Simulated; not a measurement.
# W on C(111), H-covered but for one site, underside capped with H: molecular dynamics

The plan is to see how the atoms of the slab or sheet move when hot. The start is relaxed first. Runs: 40 steps of 0.5 fs under a Langevin thermostat at 500 K; 60 steps of 0.5 fs at constant energy, with velocities drawn for 750 K. The slab cell is 2×2, and the adsorbate is set down on it by hand.

All numbers below are computed with an electronic-structure code (DFT PBE, plane waves, PAW, scalar-relativistic, collinear spin).

## (1) The system as given

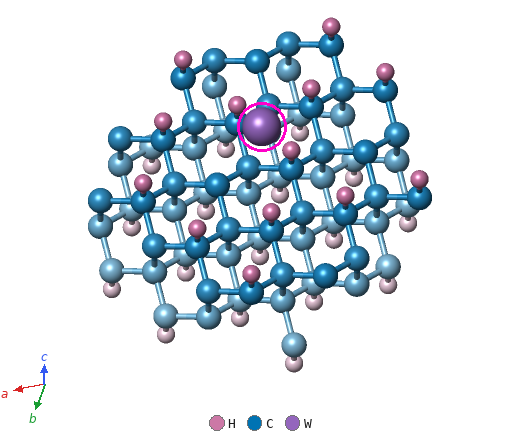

Start, viewed from above, slightly tilted; hydrogen pink, carbon blue, tungsten purple. Each atom of the cell is drawn once, at one copy chosen for all pictures, so bonds across the cell's faces may be missing, with copies of the slab's atoms added to fill out the patch; deeper layers are paler. Ringed: W24.

The coordinates stand in the first input below.

## (2) Relaxing the start

Contents of input.yaml:

```yaml
accuracy: low
crystal:
  lattice:
    - [5.048742, 0.0, 0.0]
    - [2.524371, 4.372339, 0.0]
    - [0.0, 0.0, 16.776426]
  atoms:
    - { symbol: H, position: [0.1666667, 0.1666667, 0.0596075] }
    - { symbol: H, position: [0.6666667, 0.1666667, 0.0596075] }
    - { symbol: H, position: [0.1666667, 0.6666667, 0.0596075] }
    - { symbol: H, position: [0.6666667, 0.6666667, 0.0596075] }
    - { symbol: C, position: [0.1666667, 0.1666667, 0.1251757] }
    - { symbol: C, position: [0.6666667, 0.1666667, 0.1251757] }
    - { symbol: C, position: [0.1666667, 0.6666667, 0.1251757] }
    - { symbol: C, position: [0.6666667, 0.6666667, 0.1251757] }
    - { symbol: C, position: [-0.1666667, 0.3333333, 0.1558905] }
    - { symbol: C, position: [0.3333333, 0.3333333, 0.1558905] }
    - { symbol: C, position: [-0.1666667, 0.8333333, 0.1558905] }
    - { symbol: C, position: [0.3333333, 0.8333333, 0.1558905] }
    - { symbol: C, position: [-0.1666667, 0.3333333, 0.248035] }
    - { symbol: C, position: [0.3333333, 0.3333333, 0.248035] }
    - { symbol: C, position: [-0.1666667, 0.8333333, 0.248035] }
    - { symbol: C, position: [0.3333333, 0.8333333, 0.248035] }
    - { symbol: C, position: [0.0, 0.0, 0.2787498] }
    - { symbol: C, position: [0.5, 0.0, 0.2787498] }
    - { symbol: C, position: [0.0, 0.5, 0.2787498] }
    - { symbol: C, position: [0.5, 0.5, 0.2787498] }
    - { symbol: H, position: [0.5, 0.0, 0.344318] }
    - { symbol: H, position: [0.0, 0.5, 0.344318] }
    - { symbol: H, position: [0.5, 0.5, 0.344318] }
    - { symbol: W, position: [0.7039295, -0.0153634, 0.4456507], spin: 1.0 }
magnetization:
  spin_polarized: true
basis:
  ecutwfc: 420.0
kpoints:
  mp_grid: { grid: [2, 2, 1] }
hamiltonian:
  xc: pbe
  pseudopotentials: { kind: paw, paw: { folder: soft_1 } }
scf:
  occupations: { method: fermi_dirac, width: 0.02 }
  lower_state_search: "off"
relax:
  f_tol: 0.08
  max_steps: 25
  adjacent_minimum: "off"
  constraints: [{ sites: [0, 1, 2, 3, 4, 5, 6, 7, 8, 9, 10, 11] }]
output:
  write_density: true
  write_potential: true
  elf: true
  volumetric_format: npy
```

The run is started by

```bash
$ dft run input.yaml --threads 1 --pin off --max-ram 3072MiB --backend cpu --events-out ev --progress --plain --runs-dir out
```

What it wrote (excerpt; [...] marks lines left out):

```text
Warning: RAYON_NUM_THREADS=1 ignored (pool sized by the plan → 1); use --threads N
[...]
Pseudopotentials: kind: paw
Pseudopotential: H, paw, valence charge 1, recommended cutoff 420 eV (normal), <dir>
Pseudopotential: C, paw, valence charge 4, recommended cutoff 420 eV (normal), <dir>
Pseudopotential: W, paw, valence charge 14, recommended cutoff 420 eV (normal), <dir>
Functional definition: PBE
[...]
Crystal: 24 atoms, lattice volume = 370.336 Å³
Basis set: ecut = 420 eV, 7311 PW (Γ), exchange–correlation on 72×72×240 points (8 copies of the dense FFT grid, shifted against one another)
Bands: 67, of which v1, the nominal top of the filled ones, is band 43 counted from 1 (42 counted from 0)
Symmetry: 1 space group operations
[...]
spin=Collinear: Resta preconditioning applied to the charge; magnetization (m = ρ↑ − ρ↓) channel mixes plain (no charge-response kernel on spin).
[...]
relax step   1: F+E_penalty+E_count = -14501.68647726 eV  Δ(F+E_penalty+E_count) = +0.000e0 eV  max|allowed force component| = 2.676e0 eV/Å  Δτ_max = 0.0000 Å  (15 SCF iters, dr2 threshold 1.00e-4 eV, accepted)
[...]
relax step   6: F+E_penalty+E_count = -14503.45503557 eV  Δ(F+E_penalty+E_count) = -3.390e-1 eV  max|allowed force component| = 1.043e0 eV/Å  Δτ_max = 0.1921 Å  (6 SCF iters, dr2 threshold 1.00e-4 eV, accepted)
[...]
relax step   7: F+E_penalty+E_count = -14503.67893180 eV  Δ(F+E_penalty+E_count) = -2.239e-1 eV  max|allowed force component| = 6.763e-1 eV/Å  Δτ_max = 0.1949 Å  (6 SCF iters, dr2 threshold 1.00e-4 eV, accepted)
```

## (3) More of the same log: start relaxed

The log, continued:

```text
preconditioner: auto → Resta (q_TF=auto, 2.135 Å⁻¹)  ε∞=2.5  [insulator: Δε(μ)=0.938 eV  Ē_g=13.950 eV  σ=0.020 eV  W_gap=1.00  n_scr=64 (ndim 8)  ℏωp=16.9 eV  f_vac=0.512  D(μ)=0.00/eV (n_scr^D=0)  ε∞_Penn≈2.5  vacuum switching on, ρ_ref=1.4e-2 e/Å³]
spin=Collinear: Resta preconditioning applied to the charge; magnetization (m = ρ↑ − ρ↓) channel mixes plain (no charge-response kernel on spin).
relax step   8: F+E_penalty+E_count = -14503.79468491 eV  Δ(F+E_penalty+E_count) = -1.158e-1 eV  max|allowed force component| = 4.125e-1 eV/Å  Δτ_max = 0.2000 Å  (6 SCF iters, dr2 threshold 1.00e-4 eV, accepted)
preconditioner: auto → Resta (q_TF=auto, 2.135 Å⁻¹)  ε∞=2.5  [insulator: Δε(μ)=0.984 eV  Ē_g=13.940 eV  σ=0.020 eV  W_gap=1.00  n_scr=64 (ndim 8)  ℏωp=16.9 eV  f_vac=0.513  D(μ)=0.00/eV (n_scr^D=0)  ε∞_Penn≈2.5  vacuum switching on, ρ_ref=1.4e-2 e/Å³]
spin=Collinear: Resta preconditioning applied to the charge; magnetization (m = ρ↑ − ρ↓) channel mixes plain (no charge-response kernel on spin).
relax step   9: F+E_penalty+E_count = -14503.85781162 eV  Δ(F+E_penalty+E_count) = -6.313e-2 eV  max|allowed force component| = 1.705e-1 eV/Å  Δτ_max = 0.2000 Å  (6 SCF iters, dr2 threshold 6.33e-5 eV, accepted)
preconditioner: auto → Resta (q_TF=auto, 2.135 Å⁻¹)  ε∞=2.5  [insulator: Δε(μ)=0.941 eV  Ē_g=13.906 eV  σ=0.020 eV  W_gap=1.00  n_scr=64 (ndim 8)  ℏωp=16.9 eV  f_vac=0.512  D(μ)=0.00/eV (n_scr^D=0)  ε∞_Penn≈2.5  vacuum switching on, ρ_ref=1.4e-2 e/Å³]
spin=Collinear: Resta preconditioning applied to the charge; magnetization (m = ρ↑ − ρ↓) channel mixes plain (no charge-response kernel on spin).
relax step  10: F+E_penalty+E_count = -14503.87431031 eV  Δ(F+E_penalty+E_count) = -1.650e-2 eV  max|allowed force component| = 3.637e-2 eV/Å  Δτ_max = 0.1654 Å  (8 SCF iters, accepted)
NSCF: frozen V_eff on 4 k-points
the band table was solved once a step of the walk had ended and its energy, with any forces and stress, was formed, with the checks that follow a solve (4123 applications of the Hamiltonian). They found nothing against the state; the energy, forces and stress were not computed again (output.eigenvalues in the input reference)
WARN: The output density's exchange-correlation potential varies sharply where the density is thin. Do not read a vacuum level from v_tot or v_xc, or from such a field of the output density. On a cell that repeats whose density bears no net charge and no dipole along the vacuum's axis use v_es (v_loc + v_h of the components); under efield.dipole_correction with no amplitude use v_es + v_field, which holds any external_charges[].barrier, or the levels of the report's work_function block, which leave it out; under a non-zero efield.amplitude the vacuum is tilted and has no level; on a cell that repeats and bears such a dipole with no correction it is tilted too, and efield.dipole_correction with no amplitude gives each side of its ramp a level where efield: is served; in a cell that repeats whose density bears a net charge (total_charge, or a fill off its count) it is curved and has none; of a slab under crystal.periodic whose density bears no net charge use v_es, which has a level on each side, short of where the two are joined; of another it falls or rises all the way out and has none; of a slab beside external_charges read slab_vacuum_level instead, which it has where they leave it neutral. The grid or the basis barely resolves most such structure, and the values can differ between equally converged runs; as a rule a tighter scf.convergence.dr2_threshold does not remove it. Where the density itself ripples (under the LDA too) a higher basis.ecutwfc lessens it. The files hold the spikes' plane waves up to the density's cutoff. Files: v_tot_of_output_density and the like, and their columns of v_z.tsv (output.write_potential); v_xc_of_output_density and the like, and their columns of v_comp_z.tsv (output.write_potential_components). Measured: with its Gaussian average of σ = 0.25 Å subtracted twice, the exchange-correlation potential is over 0.1 eV at 3635 of the grid points where the equally averaged density (valence and model cores) is under 1e-3 e/Å³, and 1.27 eV at the most among them, at an averaged density of 6.7e-7 e/Å³. The input density's (outcome.potential() and, of a run that writes arrays, v_tot and v_xc) is over 0.1 eV, so measured, at 3062 points of its own thin density, 1.06 eV at the most. See output.write_potential in the manual, Limitations
Magnetization: 5.0000 μB (45.0000 up, 40.0000 down)
Absolute magnetization: 5.1270 μB (∫|ρ↑−ρ↓|, with the PAW one-centre terms)
Spin contamination: 0.0205 ħ² per cell (⟨S²⟩ above its minimum at these occupations)
Per-site moments (μB) at R_I (Å): [(0.00044101578821113726, 0.4537500227919451), (0.00044210747131303815, 0.4537500227919451), (0.00044139981416527186, 0.4537500227919451), (0.00041317762097480405, 0.4537500227919451), (0.00013462260153905981, 0.4537500227919451), (0.00013314563150076342, 0.4537500227919451), (0.00013382963844567038, 0.4537500227919451), (3.85796664588093e-5, 0.4537500227919451), (0.0030200467043457534, 0.6376649869765666), (0.002703509236567438, 0.6376649869765666), (0.0030452217211491116, 0.637664986976567), (0.0029864577809805407, 0.6376649869765668), (0.011272509959183084, 0.6332179045499218), (-0.00010441386042222853, 0.6326330952038521), (0.01125931348123907, 0.6331670363854218), (0.01128483735357689, 0.6332140693308757), (-0.03804012043694135, 0.634824025026056), (0.009400707675286052, 0.4635993057815163), (0.009401513301812603, 0.4636128883229159), (0.009423998110422918, 0.46381388661750095), (0.002562669251642943, 0.4635993057815163), (0.002562856812999989, 0.4636128883229159), (0.0025569934597800257, 0.46381388661750095), (2.0410474967948304, 0.894984823715133)]
Free energy (F): -14503.874310 eV
Harris-Foulkes:  -14503.874310 eV  (|F-HF|=1.29e-8)
Internal energy: -14503.874310 eV  (E = F + TS)
E sigma→0 (E₀):  -14503.874310 eV
Fermi energy:    2.207189 eV
--- Per-component energies (eV) ---
  E_band       = -809.349955
  E_kinetic    = 1954.795760
  E_local      = -36363.060507  (includes V_loc(G=0)·N_el)
  E_nonlocal   = 349.234435
  E_hartree    = 17395.215932
  E_xc         = -1088.925954
  E_vxc        = -1248.273608  (∫ρ·V_xc dr)
  E_paw        = -10182.904781  (= ΣΔE_a)
  E_vpaw       = -292.470224  (= ΣTr[D̂ρ^β])
  E_aug_tail   = -0.006676  (compensation charges beyond the density's cutoff)
  E_ewald      = 13431.777480
  E_smearing   = -0.000000  (= −TS)
  E_closure    = 0.000000  (closes the sum)
[...]
  Σ components = -14503.874310   (vs F -14503.874310, Δ=0.00e0)
--- Forces (eV/Å), atoms counted from 1 ---
  atom   1  H      0.00592351     0.00342254    -0.17423374
  atom   2  H     -0.00587555     0.00338418    -0.17382789
  atom   3  H     -0.00000290    -0.00685809    -0.17401571
  atom   4  H     -0.00050236    -0.00006256    -0.18975135
  atom   5  C     -0.01637352    -0.00970463     1.20074266
  atom   6  C      0.01600025    -0.00866450     1.20060576
  atom   7  C      0.00067811     0.01849246     1.20023415
  atom   8  C     -0.00081816    -0.00017530     1.21722730
  atom   9  C      0.00068637    -0.05977181    -1.01365763
  atom  10  C     -0.00024245     0.00036602    -1.03210862
  atom  11  C      0.04939772     0.02733622    -1.02571885
  atom  12  C     -0.05448490     0.03115687    -1.00808921
  atom  13  C     -0.00369110     0.00926173    -0.00322749
  atom  14  C      0.01243640     0.00471453    -0.01707686
  atom  15  C     -0.00133674    -0.00105285     0.00690164
  atom  16  C      0.00873763    -0.00796750    -0.00968075
  atom  17  C      0.00987859     0.00216762     0.00214950
  atom  18  C     -0.01285006     0.00556333     0.00984869
  atom  19  C      0.00097667    -0.00709678     0.00465484
  atom  20  C     -0.00688549     0.00007789     0.01629431
  atom  21  H     -0.00265822    -0.00606155     0.00465366
  atom  22  H     -0.00948264     0.00176872     0.00286589
  atom  23  H     -0.00075130    -0.00030471    -0.00860112
  atom  24  W      0.01113511     0.00000414    -0.03637480
  max |Σ_I F_I| component: 1.86e-4 eV/Å
--- Band table (eV; the first three rows and the last of 8) ---
  k-point 0 ↑: bands = ["-71.6041", "-36.1430", "-36.1360", "-36.1358", "-18.2771", "-15.6365", "-13.0467", "-13.0432", "-13.0238", "-12.0135", "-12.0118", "-11.7773", "-9.9036", "-9.8147", "-9.8126", "-9.7072", "-9.6322", "-9.6306", "-9.3451", "-5.6342", "-5.0498", "-5.0450", "-4.8975", "-4.6327", "-4.6299", "-3.4653", "-3.3796", "-3.3279", "-3.3275", "-1.9146", "-1.9143", "-1.6080", "-1.5746", "-1.5734", "-1.5524", "-0.5670", "-0.0068", "-0.0062", "1.0543", "1.3556", "1.3565", "1.6682", "1.6697", "1.8332", "1.8343", "3.4387", "4.5951", "5.8876", "6.4760", "6.4826", "6.9567", "7.5210", "7.6626", "7.6633", "7.8995", "8.5958", "8.6052", "8.9154", "8.9282", "8.9291", "9.1817", "9.3327", "9.5744", "9.5761", "9.5775", "10.1033", "10.1041"]
  k-point 1 ↑: bands = ["-71.6041", "-36.1429", "-36.1366", "-36.1361", "-16.8145", "-16.7296", "-14.2607", "-14.1622", "-13.9170", "-13.8404", "-11.5978", "-11.4535", "-9.0251", "-8.9610", "-8.7103", "-8.3593", "-7.4357", "-7.4032", "-5.8930", "-5.6875", "-5.3778", "-5.3172", "-5.1450", "-5.0435", "-4.7499", "-4.5110", "-4.4618", "-4.3297", "-3.4002", "-3.2075", "-3.1930", "-2.7206", "-2.0689", "-1.9881", "-1.8016", "-1.5739", "-0.8863", "-0.3592", "-0.3222", "-0.2183", "1.0976", "1.5629", "1.6347", "1.7228", "1.8015", "3.9244", "4.0658", "5.9304", "6.0229", "6.0341", "7.1198", "7.3268", "7.9847", "8.1603", "8.2558", "8.4411", "8.5304", "8.6881", "8.8886", "9.6849", "9.7829", "9.9111", "9.9573", "10.2754", "10.2891", "10.4953", "10.8356"]
  k-point 2 ↑: bands = ["-71.6041", "-36.1429", "-36.1366", "-36.1362", "-16.8141", "-16.7300", "-14.2606", "-14.1623", "-13.9176", "-13.8398", "-11.5981", "-11.4532", "-9.0253", "-8.9610", "-8.7097", "-8.3597", "-7.4357", "-7.4029", "-5.8936", "-5.6872", "-5.3777", "-5.3174", "-5.1452", "-5.0432", "-4.7502", "-4.5110", "-4.4615", "-4.3300", "-3.4003", "-3.2070", "-3.1930", "-2.7202", "-2.0684", "-1.9886", "-1.8015", "-1.5753", "-0.8866", "-0.3591", "-0.3221", "-0.2177", "1.0982", "1.5629", "1.6346", "1.7216", "1.8025", "3.9177", "4.0735", "5.9304", "6.0229", "6.0341", "7.1188", "7.3261", "7.9856", "8.1594", "8.2557", "8.4411", "8.5303", "8.6881", "8.8880", "9.6853", "9.7828", "9.9107", "9.9608", "10.2766", "10.2865", "10.4961", "10.8372"]
  k-point 3 ↓: bands = ["-70.1101", "-34.3505", "-33.9657", "-33.9650", "-16.8006", "-16.7160", "-14.2434", "-14.1449", "-13.8969", "-13.8346", "-11.5755", "-11.4449", "-9.0026", "-8.9423", "-8.6709", "-8.3235", "-7.4153", "-7.3982", "-5.8565", "-5.6586", "-5.3564", "-5.2940", "-5.1293", "-5.0232", "-4.6951", "-4.4819", "-4.4514", "-4.2426", "-3.3582", "-3.1785", "-3.1781", "-2.6646", "-2.0579", "-1.9665", "-1.7701", "-1.4645", "-0.8277", "-0.3486", "-0.2957", "0.2730", "3.3395", "4.0992", "4.3639", "4.3661", "4.7550", "5.1228", "5.2602", "6.0473", "6.0736", "7.3877", "7.5482", "7.6428", "8.2393", "8.2956", "8.4052", "8.5259", "8.8200", "9.0619", "9.3665", "9.7866", "9.9337", "10.1764", "10.2974", "10.4109", "10.4687", "10.8284", "11.0789"]
--- Relaxed structure (10 steps of the walk, 10 accepted, 0 SCFs on fresh bases) ---
  F+E_penalty+E_count = -14503.87431031 eV   max|allowed force component| = 3.637e-2 eV/Å
  atoms:
    - { symbol: H, position: [0.1666667, 0.16666670000000003, 0.0596075] }
    - { symbol: H, position: [0.6666667, 0.16666670000000003, 0.0596075] }
    - { symbol: H, position: [0.1666667, 0.6666667000000001, 0.0596075] }
    - { symbol: H, position: [0.6666667, 0.6666667000000001, 0.0596075] }
    - { symbol: C, position: [0.1666667, 0.16666670000000003, 0.1251757] }
    - { symbol: C, position: [0.6666667, 0.16666670000000003, 0.1251757] }
    - { symbol: C, position: [0.1666667, 0.6666667000000001, 0.1251757] }
    - { symbol: C, position: [0.6666667, 0.6666667000000001, 0.1251757] }
    - { symbol: C, position: [-0.16666670000000003, 0.33333330000000005, 0.15589050000000002] }
    - { symbol: C, position: [0.3333333, 0.33333330000000005, 0.15589050000000002] }
    - { symbol: C, position: [-0.16666669999999997, 0.8333333, 0.15589050000000002] }
    - { symbol: C, position: [0.33333330000000005, 0.8333333, 0.15589050000000002] }
    - { symbol: C, position: [-0.16610271370245638, 0.33218768144614935, 0.24871501551645328] }
    - { symbol: C, position: [0.3333033732242103, 0.33331052450426624, 0.24848944624926758] }
    - { symbol: C, position: [-0.16614591883022323, 0.8338529388823063, 0.2486643117715879] }
    - { symbol: C, position: [0.3321342041131515, 0.8339261771900998, 0.24873865466252337] }
    - { symbol: C, position: [-0.00013366396875490053, -2.793754716481489e-5, 0.2790326478496228] }
    - { symbol: C, position: [0.5000238013446571, -5.702543124384818e-6, 0.2769743686289467] }
    - { symbol: C, position: [1.5253014409688515e-5, 0.4999941455257785, 0.27698449892134835] }
    - { symbol: C, position: [0.49999864173388925, 0.5000004513600677, 0.2769938139990042] }
    - { symbol: H, position: [0.4993158255073272, 0.001668538194838664, 0.3439643863522268] }
    - { symbol: H, position: [0.0018060757929733995, 0.4992709213633573, 0.34397626584125174] }
    - { symbol: H, position: [0.4992913454808182, 0.499311876221272, 0.34401528422424443] }
    - { symbol: W, position: [0.9977361048671936, -1.6612628539753586e-5, 0.40835898131944337] }
```

Run time: 4.8 min. Hardware: 1 thread of AMD EPYC, shared host; peak memory 0.79 GiB.

Relaxation path:

```csv
step,energy from step 1 (eV/cell),largest force component (eV/Å)
1,0.0000,2.6756
2,-0.4301,1.0973
3,-0.7229,1.1604
4,-1.0554,1.2267
5,-1.4295,1.3188
6,-1.7686,1.0430
7,-1.9925,0.6763
8,-2.1082,0.4125
9,-2.1713,0.1705
10,-2.1878,0.0364
```

Step 1 is the start. 12 atoms are held fixed.

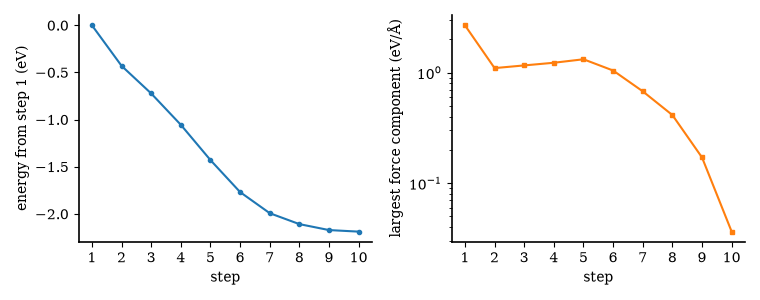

How energy and force went from step to step.

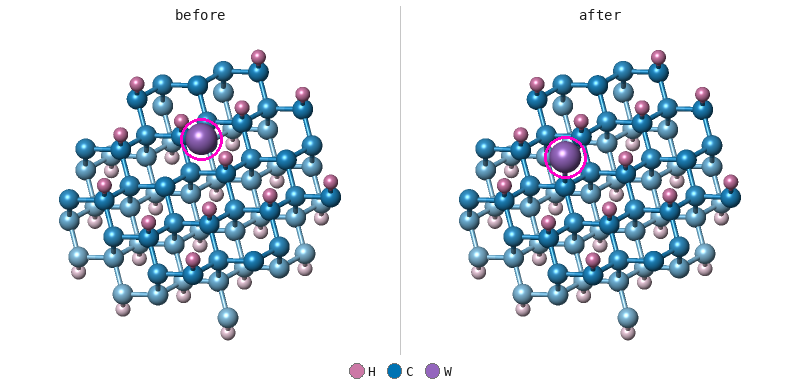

Before and after, at one scale. Each atom of the cell is drawn once, at one copy chosen for all pictures, so bonds across the cell's faces may be missing, with copies of the slab's atoms added to fill out the patch; deeper layers are paler.

Largest move: W24, 1.65 Å.

(Continued in part 2 of 3.)
